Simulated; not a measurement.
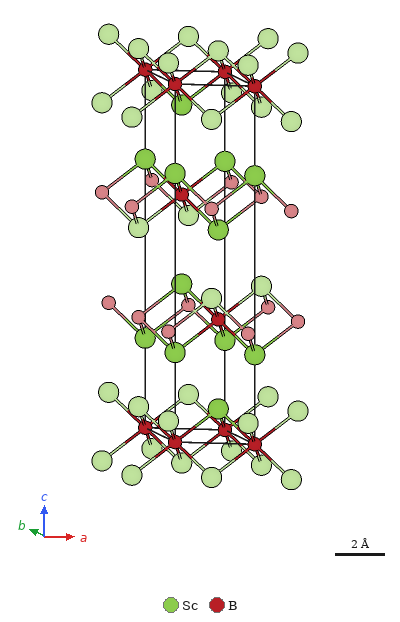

Figure 1. The starting structure (ball-and-stick view of the cell 3 times as large as that of the calculation, set on its symmetry axes, seen slightly off an axis; neighbours outside the cell are drawn fainter).

**Geometry relaxation of Sc₂B (part 1 of 2)**

- system: Sc₂B (R-3m, 3 atoms in the cell)
- method: DFT r2SCAN, scalar-relativistic, plane waves, PAW, no spin polarisation

The structure was made by swapping elements on the sites of another compound; it need not be a known phase. It belongs to a series of runs on one base structure; here: cadmium chloride type (R-3m, No. 166).

The input
```yaml
crystal:
  lattice:
    - [1.6458507215, 0.9502323571, 4.9708902086]
    - [-1.6458507215, 0.9502323571, 4.9708902086]
    - [0.0, -1.9004647142, 4.9708902086]
  atoms:
    - { symbol: Sc, position: [0.75, 0.75, 0.75] }
    - { symbol: Sc, position: [0.25, 0.25, 0.25] }
    - { symbol: B, position: [0.0, 0.0, 0.0] }
basis:
  ecutwfc: 500
kpoints:
  mp_grid: { grid: [6, 6, 6] }
hamiltonian:
  xc: r2scan
scf:
  occupations: { method: gaussian, width: 0.1 }
  lower_state_search: "off"
output:
  forces: true
  stress: true
  eigenvalues: true
relax:
  adjacent_minimum: "off"
  f_tol: 0.04
  max_steps: 70
  cell: { stress_tol: 0.4 }
```

Command:
```bash
dft run input.yaml --threads 1 --pin off --max-ram 2560MiB --backend cpu --events-out ev --progress --plain --runs-dir out
```

What the program printed
```
basis.fft_grid_basis auto: the FFT boxes are laid along the combinations [[1, 0, -1], [0, 1, -1], [0, 0, 1]] of the cell's own vectors, 3.292, 3.292 and 5.322 Å long. The dense box has 25×25×40 points. Along the cell's own vectors, as sized, it would have 40×40×40, 2.56 times as many. Of the 12 symmetry operations that the crystal satisfies within crystal.symmetry.tolerance (time reversal apart; of a slab, those that keep its plane) the dense box along the cell's own vectors carries 12, and the one as laid loses 8 of those. basis.fft_grid_basis: typed keeps the cell's own vectors: state it where this run's energies or levels are differenced outside the engine with another run's, or held beside a run that keeps those vectors.
Engine: dft, aarch64-unknown-linux-gnu
Pseudopotentials: kind: paw
Pseudopotential: Sc, paw, valence charge 11, recommended cutoff 500 eV (meta_gga), Sc.paw
Pseudopotential: B, paw, valence charge 3, recommended cutoff 500 eV (meta_gga), B.paw
Functional definition: r2SCAN
  parameter k0 = 0.174
  parameter k1 = 0.065
  parameter a1 = 4.9479
  exchange = r2scan_x(k0 = k0, k1 = k1, a1 = a1)
  correlation = r2scan_c
Crystal: 3 atoms, lattice volume = 46.645 Å³
Basis set: ecut = 500 eV, 1183 PW (Γ), FFT grids on a1−a3, a2−a3, a3, exchange–correlation on 100×100×160 points (64 copies of the dense FFT grid, shifted against one another)
Bands: 17, of which v1, the nominal top of the filled ones, is band 13 counted from 1 (12 counted from 0)
Symmetry: 12 space group operations
Space group: R-3m (ITA 166), of the structure as read, at distance tolerance 3.6e-5 Å
k-points: 32 of 216
Non-local potential: Sc, projectors of the file, l = 0: 3, l = 1: 2, l = 2: 3, l = 3: 1
Non-local potential: B, projectors of the file, l = 0: 2, l = 1: 2, l = 2: 1
PAW form: soft (Blöchl's): semilocal exchange-correlation on the pseudo side does not see the compensation charge
PAW frozen core: Sc, regenerated for the run's functional (the file was generated under x = pbe(κ = 0.804, μ = 0.2195149727645171), c = pbe(β = 0.06672455060314922))
PAW frozen core: B, regenerated for the run's functional (the file was generated under x = pbe(κ = 0.804, μ = 0.2195149727645171), c = pbe(β = 0.06672455060314922))
PAW one-centre angular grid: Sc, 590 points (default); XC on 160 Gauss nodes
PAW one-centre angular grid: B, 302 points (default); XC on 160 Gauss nodes
Initial density: superposition of atomic densities (neutral atoms: chi_scale 0, normalization atom), corrected by the library's trained network
Initial wavefunctions: pseudopotential atomic-orbital guess
Functional: x = r2scan, c = r2scan; τ floored in thin density (d = 2e-4 eV/Å³)
SCF iter   1: F=-4437.175041 eV  HF=-4437.169804 eV  |F-HF|=5.24e-3  |Δ(HF+E_count)|=         —  Δρ=1.28e-2  dr2=1.29e-1  dr2_τ=1.11e-1  ethr=1.77e-3  ⟨swp⟩=4.1  Hψ=2391  notcnv=0
preconditioner: auto → Kerker (q_TF=auto, 2.459 Å⁻¹)  [metal: Δε(μ)=0.009 eV  Ē_g=4.751 eV  σ=0.100 eV  W_gap=0.05  n_scr=14 (ndim 8)  ℏωp=16.3 eV  f_vac=0.000  D(μ)=5.11/eV (n_scr^D=66)]
SCF iter   2: F=-4437.234284 eV  HF=-4437.247521 eV  |F-HF|=1.32e-2  |Δ(HF+E_count)|=   7.77e-2  Δρ=6.99e-3  dr2=3.21e-2  dr2_τ=7.28e-4  ethr=5.17e-4  ⟨swp⟩=2.1  Hψ=1225  notcnv=0  defer=2
SCF iter   3: F=-4437.241498 eV  HF=-4437.244500 eV  |F-HF|=3.00e-3  |Δ(HF+E_count)|=   3.02e-3  Δρ=2.22e-3  dr2=5.52e-3  dr2_τ=2.86e-4  ethr=1.28e-4  ⟨swp⟩=2.3  Hψ=987  notcnv=0  defer=2
SCF iter   4: F=-4437.244284 eV  HF=-4437.244294 eV  |F-HF|=1.02e-5  |Δ(HF+E_count)|=   2.06e-4  Δρ=6.61e-4  dr2=2.58e-4  dr2_τ=3.35e-5  ethr=2.21e-5  ⟨swp⟩=1.3  Hψ=700  notcnv=0  defer=2
SCF iter   5: F=-4437.244304 eV  HF=-4437.244304 eV  |F-HF|=1.13e-7  |Δ(HF+E_count)|=   9.67e-6  Δρ=2.61e-4  dr2=3.87e-5  dr2_τ=4.00e-7  ethr=1.03e-6  ⟨swp⟩=2.0  Hψ=806  notcnv=0  defer=2
SCF iter   6: F=-4437.244308 eV  HF=-4437.244310 eV  |F-HF|=2.18e-6  |Δ(HF+E_count)|=   6.60e-6  Δρ=7.33e-5  dr2=4.77e-6  dr2_τ=1.26e-7  ethr=1.55e-7  ⟨swp⟩=2.1  Hψ=696  notcnv=0  defer=2
SCF iter   7: F=-4437.244311 eV  HF=-4437.244311 eV  |F-HF|=2.04e-8  |Δ(HF+E_count)|=   2.41e-7  Δρ=1.44e-5  dr2=1.58e-7  dr2_τ=4.08e-9  ethr=1.91e-8  ⟨swp⟩=2.0  Hψ=665  notcnv=0  defer=2
SCF iter   8: F=-4437.244311 eV  HF=-4437.244311 eV  |F-HF|=1.20e-9  |Δ(HF+E_count)|=   2.09e-8  Δρ=4.30e-6  dr2=8.83e-9  dr2_τ=3.64e-10  ethr=4.00e-10  ⟨swp⟩=4.2  Hψ=1647  notcnv=0
SCF 1 converged in 8 iterations: F = -4437.244311 eV  dr2 = 8.83e-9
  greatest PAW one-centre occupation: 0.998 electrons in one spin orbital (limit 2), on the Sc atom at site 1 (counted from 0), in its partial waves of l = 1
relax step   1: F+E_penalty+E_count = -4437.24431058 eV  Δ(F+E_penalty+E_count) = +0.000e0 eV  max|allowed force component| = 1.156e0 eV/Å  Δτ_max = 0.0000 Å  P = +24.430 GPa  Ω = 46.645 Å³  (8 SCF iters, dr2 threshold 1.00e-7 eV, accepted)
Crystal: 3 atoms, lattice volume = 53.216 Å³
Basis set: ecut = 500 eV, 1363 PW (Γ), FFT grids on a1−a3, a2−a3, a3, exchange–correlation on 100×100×160 points (64 copies of the dense FFT grid, shifted against one another)
Initial density: handed on by an earlier stage of this run
Initial wavefunctions: those handed on with the density
iter 1 solved again at ethr=2.61e-3 eV; its pass at ethr=3.10e-3 eV (dr2=6.53e-1 eV) is discarded
SCF iter   1: F=-4437.443470 eV  HF=-4437.564372 eV  |F-HF|=1.21e-1  |Δ(HF+E_count)|=         —  Δρ=1.93e-2  dr2=6.59e-1  dr2_τ=2.71e-1  ethr=2.61e-3  ⟨swp⟩=1.0  Hψ=3996  notcnv=0
preconditioner: auto → Kerker (q_TF=auto, 2.406 Å⁻¹)  [metal: Δε(μ)=0.031 eV  Ē_g=4.213 eV  σ=0.100 eV  W_gap=0.18  n_scr=14 (ndim 8)  ℏωp=15.3 eV  f_vac=0.000  D(μ)=3.76/eV (n_scr^D=34)]
SCF iter   2: F=-4437.761712 eV  HF=-4437.873135 eV  |F-HF|=1.11e-1  |Δ(HF+E_count)|=   3.09e-1  Δρ=9.06e-3  dr2=1.57e-1  dr2_τ=2.20e-3  ethr=2.61e-3  ⟨swp⟩=2.4  Hψ=905  notcnv=0
SCF iter   3: F=-4437.855686 eV  HF=-4437.856413 eV  |F-HF|=7.27e-4  |Δ(HF+E_count)|=   1.67e-2  Δρ=2.61e-3  dr2=3.82e-3  dr2_τ=5.05e-4  ethr=6.28e-4  ⟨swp⟩=2.0  Hψ=1035  notcnv=0
SCF iter   4: F=-4437.855233 eV  HF=-4437.856544 eV  |F-HF|=1.31e-3  |Δ(HF+E_count)|=   1.31e-4  Δρ=1.08e-3  dr2=2.27e-3  dr2_τ=2.62e-5  ethr=1.53e-5  ⟨swp⟩=2.0  Hψ=908  notcnv=0
SCF iter   5: F=-4437.856397 eV  HF=-4437.856453 eV  |F-HF|=5.57e-5  |Δ(HF+E_count)|=   9.06e-5  Δρ=5.01e-4  dr2=2.16e-4  dr2_τ=5.89e-6  ethr=9.07e-6  ⟨swp⟩=1.7  Hψ=703  notcnv=0
SCF iter   6: F=-4437.856456 eV  HF=-4437.856460 eV  |F-HF|=4.62e-6  |Δ(HF+E_count)|=   7.45e-6  Δρ=2.03e-4  dr2=2.51e-5  dr2_τ=6.76e-7  ethr=8.66e-7  ⟨swp⟩=2.2  Hψ=644  notcnv=0
SCF iter   7: F=-4437.856459 eV  HF=-4437.856460 eV  |F-HF|=1.35e-6  |Δ(HF+E_count)|=   6.57e-8  Δρ=3.53e-5  dr2=2.31e-6  dr2_τ=3.84e-8  ethr=1.00e-7  ⟨swp⟩=2.0  Hψ=688  notcnv=0
SCF iter   8: F=-4437.856460 eV  HF=-4437.856460 eV  |F-HF|=8.50e-9  |Δ(HF+E_count)|=   1.74e-7  Δρ=7.66e-6  dr2=5.18e-8  dr2_τ=1.50e-9  ethr=1.20e-9  ⟨swp⟩=5.2  Hψ=2273  notcnv=0
SCF 2 converged in 8 iterations: F = -4437.856460 eV  dr2 = 5.18e-8
  greatest PAW one-centre occupation: 0.998 electrons in one spin orbital (limit 2), on the Sc atom at site 1 (counted from 0), in its partial waves of l = 0
relax step   2: F+E_penalty+E_count = -4437.85646013 eV  Δ(F+E_penalty+E_count) = -6.121e-1 eV  max|allowed force component| = 5.226e-2 eV/Å  Δτ_max = 0.0055 Å  P = +6.554 GPa  Ω = 53.216 Å³  energy of the carried Pulay correction = -3.279e-3 eV  (8 SCF iters, dr2 threshold 3.00e-7 eV, accepted)
Crystal: 3 atoms, lattice volume = 57.030 Å³
Basis set: ecut = 500 eV, 1459 PW (Γ), FFT grids on a1−a3, a2−a3, a3, exchange–correlation on 100×100×160 points (64 copies of the dense FFT grid, shifted against one another)
iter 1 solved again at ethr=6.08e-4 eV; its pass at ethr=3.10e-3 eV (dr2=1.52e-1 eV) is discarded
SCF iter   1: F=-4437.842653 eV  HF=-4437.723816 eV  |F-HF|=1.19e-1  |Δ(HF+E_count)|=         —  Δρ=9.93e-3  dr2=1.52e-1  dr2_τ=4.95e-1  ethr=6.08e-4  ⟨swp⟩=1.0  Hψ=4276  notcnv=0
preconditioner: auto → Kerker (q_TF=auto, 2.378 Å⁻¹)  [metal: Δε(μ)=0.032 eV  Ē_g=4.291 eV  σ=0.100 eV  W_gap=0.18  n_scr=16 (ndim 8)  ℏωp=14.8 eV  f_vac=0.000  D(μ)=8.20/eV (n_scr^D=128)]
SCF iter   2: F=-4437.958526 eV  HF=-4437.959606 eV  |F-HF|=1.08e-3  |Δ(HF+E_count)|=   2.36e-1  Δρ=3.31e-3  dr2=7.04e-3  dr2_τ=1.47e-3  ethr=6.07e-4  ⟨swp⟩=2.6  Hψ=1137  notcnv=0
SCF iter   3: F=-4437.961381 eV  HF=-4437.960624 eV  |F-HF|=7.56e-4  |Δ(HF+E_count)|=   1.02e-3  Δρ=1.99e-3  dr2=1.93e-3  dr2_τ=4.72e-5  ethr=2.82e-5  ⟨swp⟩=2.0  Hψ=793  notcnv=0
SCF iter   4: F=-4437.961668 eV  HF=-4437.961607 eV  |F-HF|=6.09e-5  |Δ(HF+E_count)|=   9.83e-4  Δρ=5.72e-4  dr2=2.81e-4  dr2_τ=1.33e-5  ethr=7.73e-6  ⟨swp⟩=2.1  Hψ=829  notcnv=0
SCF iter   5: F=-4437.961709 eV  HF=-4437.961707 eV  |F-HF|=2.72e-6  |Δ(HF+E_count)|=   9.98e-5  Δρ=1.92e-4  dr2=3.24e-5  dr2_τ=6.99e-7  ethr=1.12e-6  ⟨swp⟩=2.3  Hψ=721  notcnv=0
SCF iter   6: F=-4437.961714 eV  HF=-4437.961715 eV  |F-HF|=3.56e-7  |Δ(HF+E_count)|=   8.11e-6  Δρ=5.21e-5  dr2=2.78e-6  dr2_τ=6.44e-8  ethr=1.30e-7  ⟨swp⟩=2.1  Hψ=671  notcnv=0
SCF iter   7: F=-4437.961715 eV  HF=-4437.961715 eV  |F-HF|=4.30e-8  |Δ(HF+E_count)|=   6.69e-7  Δρ=1.84e-5  dr2=2.58e-7  dr2_τ=8.71e-9  ethr=1.20e-9  ⟨swp⟩=3.0  Hψ=1916  notcnv=0
the search or the solves at the SCF's close seem to have found levels that the self-consistency loop had missed (the run counts 1). By its estimate they hold under 1e-12 electrons; where the run keeps them, the occupations were computed again with them
SCF 3 converged in 7 iterations: F = -4437.961715 eV  dr2 = 2.58e-7
relax step   3: F+E_penalty+E_count = -4437.96171540 eV  Δ(F+E_penalty+E_count) = -1.053e-1 eV  max|allowed force component| = 9.752e-2 eV/Å  Δτ_max = 0.0560 Å  P = +2.099 GPa  Ω = 57.030 Å³  energy of the carried Pulay correction = -4.994e-3 eV  (7 SCF iters, dr2 threshold 3.00e-7 eV, accepted)
Crystal: 3 atoms, lattice volume = 58.678 Å³
Basis set: ecut = 500 eV, 1491 PW (Γ), FFT grids on a1−a3, a2−a3, a3, exchange–correlation on 100×100×160 points (64 copies of the dense FFT grid, shifted against one another)
iter 1 solved again at ethr=1.75e-4 eV; its pass at ethr=3.10e-3 eV (dr2=4.39e-2 eV) is discarded
SCF iter   1: F=-4437.946560 eV  HF=-4437.949221 eV  |F-HF|=2.66e-3  |Δ(HF+E_count)|=         —  Δρ=4.60e-3  dr2=4.40e-2  dr2_τ=3.01e-2  ethr=1.75e-4  ⟨swp⟩=1.0  Hψ=4181  notcnv=0
preconditioner: auto → Kerker (q_TF=auto, 2.367 Å⁻¹)  [metal: Δε(μ)=0.012 eV  Ē_g=4.222 eV  σ=0.100 eV  W_gap=0.07  n_scr=16 (ndim 8)  ℏωp=14.5 eV  f_vac=0.000  D(μ)=6.94/eV (n_scr^D=110)]
SCF iter   2: F=-4437.977027 eV  HF=-4437.978090 eV  |F-HF|=1.06e-3  |Δ(HF+E_count)|=   2.89e-2  Δρ=1.27e-3  dr2=2.51e-3  dr2_τ=2.50e-4  ethr=1.75e-4  ⟨swp⟩=2.1  Hψ=877  notcnv=0
SCF iter   3: F=-4437.978356 eV  HF=-4437.978407 eV  |F-HF|=5.12e-5  |Δ(HF+E_count)|=   3.17e-4  Δρ=6.30e-4  dr2=4.12e-4  dr2_τ=7.68e-6  ethr=1.00e-5  ⟨swp⟩=1.2  Hψ=677  notcnv=0
SCF iter   4: F=-4437.978470 eV  HF=-4437.978469 eV  |F-HF|=1.14e-6  |Δ(HF+E_count)|=   6.18e-5  Δρ=2.22e-4  dr2=5.51e-5  dr2_τ=1.39e-6  ethr=1.65e-6  ⟨swp⟩=2.2  Hψ=889  notcnv=0
SCF iter   5: F=-4437.978478 eV  HF=-4437.978480 eV  |F-HF|=1.33e-6  |Δ(HF+E_count)|=   1.05e-5  Δρ=6.95e-5  dr2=5.97e-6  dr2_τ=7.40e-8  ethr=2.20e-7  ⟨swp⟩=2.4  Hψ=784  notcnv=0
SCF iter   6: F=-4437.978481 eV  HF=-4437.978481 eV  |F-HF|=7.68e-9  |Δ(HF+E_count)|=   8.80e-7  Δρ=1.81e-5  dr2=3.62e-7  dr2_τ=1.50e-8  ethr=2.39e-8  ⟨swp⟩=2.2  Hψ=659  notcnv=0
SCF iter   7: F=-4437.978481 eV  HF=-4437.978481 eV  |F-HF|=1.70e-8  |Δ(HF+E_count)|=   1.54e-7  Δρ=6.17e-6  dr2=2.70e-8  dr2_τ=1.24e-9  ethr=1.20e-9  ⟨swp⟩=5.0  Hψ=2216  notcnv=0
SCF 4 converged in 7 iterations: F = -4437.978481 eV  dr2 = 2.70e-8
relax step   4: F+E_penalty+E_count = -4437.97848069 eV  Δ(F+E_penalty+E_count) = -1.677e-2 eV  max|allowed force component| = 1.615e-2 eV/Å  Δτ_max = 0.0105 Å  P = -0.032 GPa  Ω = 58.678 Å³  energy of the carried Pulay correction = -5.696e-3 eV  (7 SCF iters, dr2 threshold 3.00e-7 eV, accepted)
Crystal: 3 atoms, lattice volume = 59.349 Å³
Basis set: ecut = 500 eV, 1497 PW (Γ), FFT grids on a1−a3, a2−a3, a3, exchange–correlation on 100×100×160 points (64 copies of the dense FFT grid, shifted against one another)
iter 1 solved again at ethr=3.82e-4 eV; its pass at ethr=3.10e-3 eV (dr2=9.55e-2 eV) is discarded
SCF iter   1: F=-4437.922360 eV  HF=-4437.985313 eV  |F-HF|=6.30e-2  |Δ(HF+E_count)|=         —  Δρ=6.45e-3  dr2=9.54e-2  dr2_τ=1.11e-2  ethr=3.82e-4  ⟨swp⟩=1.0  Hψ=4267  notcnv=0
preconditioner: auto → Kerker (q_TF=auto, 2.362 Å⁻¹)  [metal: Δε(μ)=0.016 eV  Ē_g=4.223 eV  σ=0.100 eV  W_gap=0.09  n_scr=16 (ndim 8)  ℏωp=14.5 eV  f_vac=0.000  D(μ)=4.94/eV (n_scr^D=60)]
SCF iter   2: F=-4437.983711 eV  HF=-4437.989729 eV  |F-HF|=6.02e-3  |Δ(HF+E_count)|=   4.42e-3  Δρ=2.10e-3  dr2=9.04e-3  dr2_τ=4.50e-4  ethr=3.82e-4  ⟨swp⟩=1.3  Hψ=685  notcnv=0
SCF iter   3: F=-4437.988440 eV  HF=-4437.989209 eV  |F-HF|=7.69e-4  |Δ(HF+E_count)|=   5.21e-4  Δρ=7.57e-4  dr2=1.21e-3  dr2_τ=1.88e-5  ethr=3.61e-5  ⟨swp⟩=1.2  Hψ=681  notcnv=0
SCF iter   4: F=-4437.989079 eV  HF=-4437.989100 eV  |F-HF|=2.11e-5  |Δ(HF+E_count)|=   1.09e-4  Δρ=2.99e-4  dr2=8.57e-5  dr2_τ=2.05e-6  ethr=4.84e-6  ⟨swp⟩=1.6  Hψ=713  notcnv=0
SCF iter   5: F=-4437.989093 eV  HF=-4437.989098 eV  |F-HF|=4.95e-6  |Δ(HF+E_count)|=   1.88e-6  Δρ=8.43e-5  dr2=9.86e-6  dr2_τ=1.91e-7  ethr=3.43e-7  ⟨swp⟩=2.0  Hψ=695  notcnv=0
SCF iter   6: F=-4437.989097 eV  HF=-4437.989098 eV  |F-HF|=1.04e-6  |Δ(HF+E_count)|=   4.48e-7  Δρ=3.70e-5  dr2=2.24e-6  dr2_τ=5.52e-8  ethr=3.94e-8  ⟨swp⟩=2.0  Hψ=683  notcnv=0
SCF iter   7: F=-4437.989098 eV  HF=-4437.989098 eV  |F-HF|=5.42e-8  |Δ(HF+E_count)|=   1.43e-7  Δρ=1.38e-5  dr2=2.56e-7  dr2_τ=1.77e-9  ethr=1.20e-9  ⟨swp⟩=3.2  Hψ=1934  notcnv=0
SCF 5 converged in 7 iterations: F = -4437.989098 eV  dr2 = 2.56e-7
relax step   5: F+E_penalty+E_count = -4437.98909843 eV  Δ(F+E_penalty+E_count) = -1.062e-2 eV  max|allowed force component| = 6.054e-2 eV/Å  Δτ_max = 0.0026 Å  P = -1.013 GPa  Ω = 59.349 Å³  energy of the carried Pulay correction = -5.976e-3 eV  (7 SCF iters, dr2 threshold 3.00e-7 eV, accepted)
Crystal: 3 atoms, lattice volume = 59.127 Å³
iter 1 solved again at ethr=1.96e-3 eV; its pass at ethr=3.10e-3 eV (dr2=4.91e-1 eV) is discarded
SCF iter   1: F=-4437.669888 eV  HF=-4437.962724 eV  |F-HF|=2.93e-1  |Δ(HF+E_count)|=         —  Δρ=1.44e-2  dr2=4.94e-1  dr2_τ=2.25e-1  ethr=1.96e-3  ⟨swp⟩=1.0  Hψ=4360  notcnv=0
preconditioner: auto → Kerker (q_TF=auto, 2.364 Å⁻¹)  [metal: Δε(μ)=0.111 eV  Ē_g=4.155 eV  σ=0.100 eV  W_gap=0.47  n_scr=16 (ndim 8)  ℏωp=14.5 eV  f_vac=0.000  D(μ)=1.15/eV (n_scr^D=2)]
SCF iter   2: F=-4437.907458 eV  HF=-4438.018125 eV  |F-HF|=1.11e-1  |Δ(HF+E_count)|=   5.54e-2  Δρ=7.15e-3  dr2=1.38e-1  dr2_τ=1.28e-3  ethr=1.96e-3  ⟨swp⟩=2.0  Hψ=826  notcnv=0
SCF iter   3: F=-4437.993543 eV  HF=-4437.996705 eV  |F-HF|=3.16e-3  |Δ(HF+E_count)|=   2.14e-2  Δρ=1.50e-3  dr2=4.92e-3  dr2_τ=1.94e-4  ethr=5.52e-4  ⟨swp⟩=2.1  Hψ=947  notcnv=0
SCF iter   4: F=-4437.995654 eV  HF=-4437.996040 eV  |F-HF|=3.86e-4  |Δ(HF+E_count)|=   6.65e-4  Δρ=5.10e-4  dr2=6.19e-4  dr2_τ=1.30e-5  ethr=1.97e-5  ⟨swp⟩=1.4  Hψ=879  notcnv=0
SCF iter   5: F=-4437.995941 eV  HF=-4437.995940 eV  |F-HF|=8.13e-7  |Δ(HF+E_count)|=   9.94e-5  Δρ=1.95e-4  dr2=2.81e-5  dr2_τ=3.47e-7  ethr=2.48e-6  ⟨swp⟩=2.2  Hψ=785  notcnv=0
SCF iter   6: F=-4437.995946 eV  HF=-4437.995945 eV  |F-HF|=2.76e-7  |Δ(HF+E_count)|=   5.24e-6  Δρ=4.03e-5  dr2=9.13e-7  dr2_τ=3.85e-8  ethr=1.13e-7  ⟨swp⟩=2.1  Hψ=694  notcnv=0
SCF iter   7: F=-4437.995946 eV  HF=-4437.995946 eV  |F-HF|=4.67e-8  |Δ(HF+E_count)|=   4.76e-7  Δρ=1.09e-5  dr2=1.05e-7  dr2_τ=2.65e-9  ethr=1.20e-9  ⟨swp⟩=5.6  Hψ=2411  notcnv=0
SCF 6 converged in 7 iterations: F = -4437.995946 eV  dr2 = 1.05e-7
relax step   6: F+E_penalty+E_count = -4437.99594602 eV  Δ(F+E_penalty+E_count) = -6.848e-3 eV  max|allowed force component| = 1.804e-1 eV/Å  Δτ_max = 0.0338 Å  P = -2.627 GPa  Ω = 59.127 Å³  energy of the carried Pulay correction = -5.884e-3 eV  (7 SCF iters, dr2 threshold 3.00e-7 eV, accepted)
Crystal: 3 atoms, lattice volume = 58.331 Å³
iter 1 solved again at ethr=5.54e-4 eV; its pass at ethr=3.10e-3 eV (dr2=1.38e-1 eV) is discarded
```

Run time: the r2SCAN cell relaxation behind this (3 atoms in its input) took 51 s (wall time) on one thread of Arm Neoverse V2, with a peak memory of 0.46 GiB. The host was shared, so the time is rough. The program was a development build.
